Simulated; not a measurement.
# ZnCd2S3: the cost of one run

Method: DFT PBE, scalar-relativistic, plane waves, PAW.

**1. Starting point**

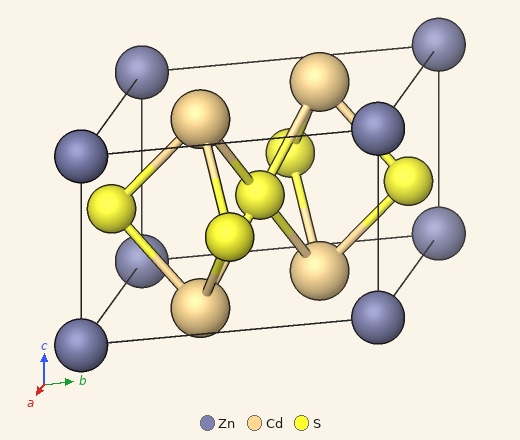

Start, viewed slightly off an axis; zinc blue, cadmium orange, sulfur yellow. Atoms on the faces are drawn again on the opposite ones.

Coordinates:

```
CELL_PARAMETERS angstrom
6.22169 0.00000 0.00000
-3.11085 5.38814 0.00000
0.00000 0.00000 3.89319
ATOMIC_POSITIONS crystal
Zn 0.00000 0.00000 0.00000
Cd 0.33333 0.66667 0.00000
Cd 0.66667 0.33333 0.00000
S 0.50000 0.00000 0.50000
S 0.50000 0.50000 0.50000
S 0.00000 0.50000 0.50000
```

The cell is invented: species swapped into a database cell of ZrCo3B2 (P6/mmm, No. 191), with Zn on the Zr sites, S on the Co sites and Cd on the B sites. Its size is a rough estimate.

**2. The guess as it stands, on a coarse mesh**

The input, input.yaml:

```yaml
crystal:
  lattice:
    - [6.22169085, 0.0, 0.0]
    - [-3.11084542, 5.38814233, 0.0]
    - [0.0, 0.0, 3.89319459]
  atoms:
    - { symbol: Zn, position: [0.0, 0.0, 0.0] }
    - { symbol: Cd, position: [0.33333333, 0.66666667, 0.0] }
    - { symbol: Cd, position: [0.66666667, 0.33333333, 0.0] }
    - { symbol: S, position: [0.5, 0.0, 0.5] }
    - { symbol: S, position: [0.5, 0.5, 0.5] }
    - { symbol: S, position: [0.0, 0.5, 0.5] }
basis:
  ecutwfc: 420
kpoints:
  mp_grid: { grid: [3, 3, 4] }
hamiltonian:
  xc: pbe
scf:
  occupations: { method: gaussian, width: 0.1 }
  lower_state_search: "off"
output:
  forces: true
  stress: true
  eigenvalues: true
```

The run is started by

```console
> dft run input.yaml --threads 1 --pin off --max-ram 2560MiB --backend cpu --events-out ev --progress --plain --runs-dir out
```

Q: Estimate wall time and peak memory on 1 thread of Intel Xeon at 2.50GHz (Skylake/Cascade Lake), shared host.

About 7.9 s, with a peak of 0.42 GiB.
